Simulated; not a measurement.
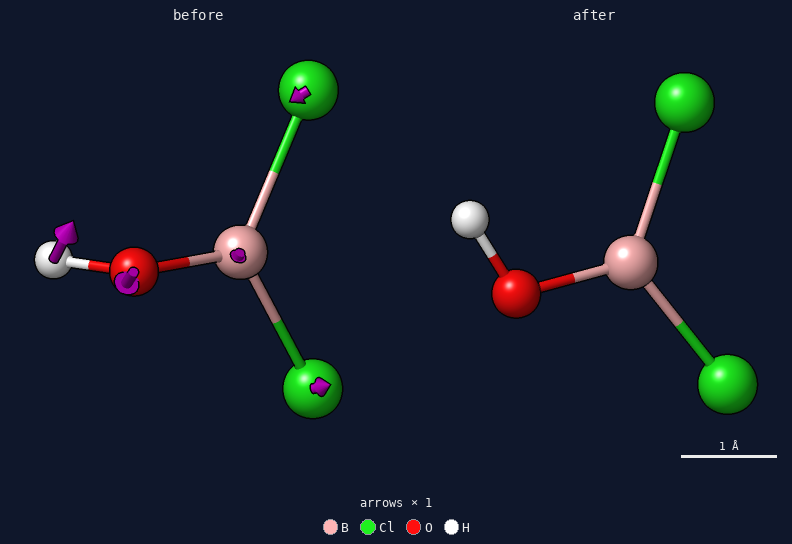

The structure of BHOCl2 before (left) and after (right) a relaxation, at one scale. The purple arrows give the displacements, at their true length.

The picture is a ball-and-stick view, seen at a tilt.

The run prepares the start of a later molecular dynamics calculation, from a guessed geometry.

Level of theory: RKS PBE-D4/def2-SVP.

Input file:
```yaml
crystal:
  periodic: [false, false, false]
  atoms:
    - { symbol: B, position_ang: [0.0, 0.0, 0.0] }
    - { symbol: Cl, position_ang: [0.0, 0.0, 1.86] }
    - { symbol: O, position_ang: [1.2211, 0.0, -0.705] }
    - { symbol: H, position_ang: [1.5209, -0.9519, -0.8599] }
    - { symbol: Cl, position_ang: [-1.6108, 0.0, -0.93] }
basis:
  gaussian: { orbitals: def2-SVP }
hamiltonian:
  xc: pbe
  dispersion: d4
relax:
  f_tol: 0.02
  max_steps: 40
```

Launched with:
```bash
dft run input.yaml --threads 1 --pin off --max-ram 2048MiB --backend cpu --events-out ev --progress --plain --runs-dir out
```

**What changed between the two?**

The largest move after the best rigid fit is that of H4, 0.63 Å. Largest moves by element: H 0.63 Å, O 0.52 Å, Cl 0.25 Å, B 0.18 Å. Near-neighbour distances that change, for instance: B1–Cl5 1.860 → 1.760 Å, B1–Cl2 1.860 → 1.777 Å, B1–O3 1.410 → 1.352 Å, O3–H4 1.010 → 0.975 Å. Bond angles that change, for instance: B1–O3–H4 109.5° → 112.2°. Among other motions, groups turn about B1–O3 by about 90°. After 8 accepted moves (9 points after the start) the energy has fallen by 68.4 kJ/mol. The largest force component goes from 1.8 to 0.013 eV/Å. The line search rejected the trial step at point 8 of the run, counted from 0.

The PBE-D4/def2-SVP relaxation behind this (5 atoms in its input) needed 15 s of wall time on one thread of Intel Xeon Platinum 8488C (Sapphire Rapids), with a peak memory of 0.15 GiB. The host was shared, and the program was a development build.
